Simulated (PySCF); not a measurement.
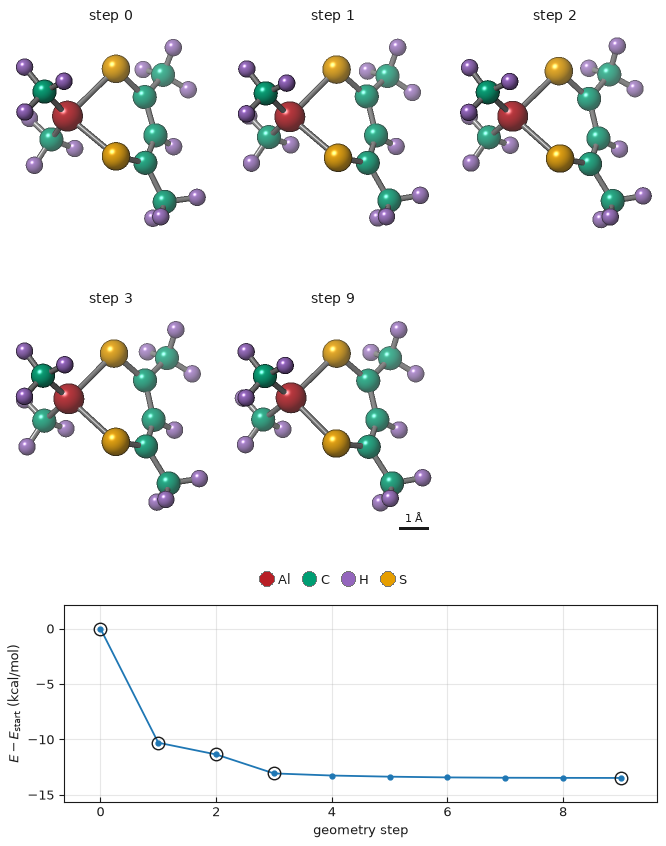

Frames of a relaxation of C₇H₁₃AlS₂, marked on the history of the run. Style: ball-and-stick. Shown at a tilt.

The start comes from GFN2-xTB. Its atoms were then displaced at random by about 0.03 Å.

Computed with PBE0-D3(BJ)/def2-SVP geometry optimisation, gas phase (PySCF). 

> What happens along the run?

After 9 geometry steps the energy has fallen by 13.5 kcal/mol. The atom that moves furthest after the best rigid fit is an H atom (0.49 Å). By element the largest moves are H 0.49 Å, C 0.39 Å, S 0.21 Å, Al 0.10 Å. Near-neighbour distances that change, for instance: Al–S 2.446 → 2.329 Å, C–H 1.148 → 1.104 Å, C–S 1.735 → 1.692 Å, C–H 1.066 → 1.104 Å. Bond angles that change, for instance: C–Al–C 139.2° → 123.0°, C–Al–S 102.3° → 108.9°, C–Al–S 102.6° → 109.1°. Cost: 92 s on 2 threads of AMD EPYC 9R45 96-Core Processor, with other jobs on the host. From step 0 to 1: an H atom moves most (0.24 Å), energy −10.3 kcal/mol. From step 1 to 2: an H atom moves most (0.19 Å), energy −1.06 kcal/mol. From step 2 to 3: an H atom moves most (0.10 Å), energy −1.71 kcal/mol. From step 3 to 9: H atoms move most (0.18 Å), energy −0.41 kcal/mol.

```csv
step,"E − E(0), kcal/mol"
0,0.00
1,-10.29
2,-11.35
3,-13.06
4,-13.26
5,-13.36
6,-13.43
7,-13.46
8,-13.47
9,-13.47
```
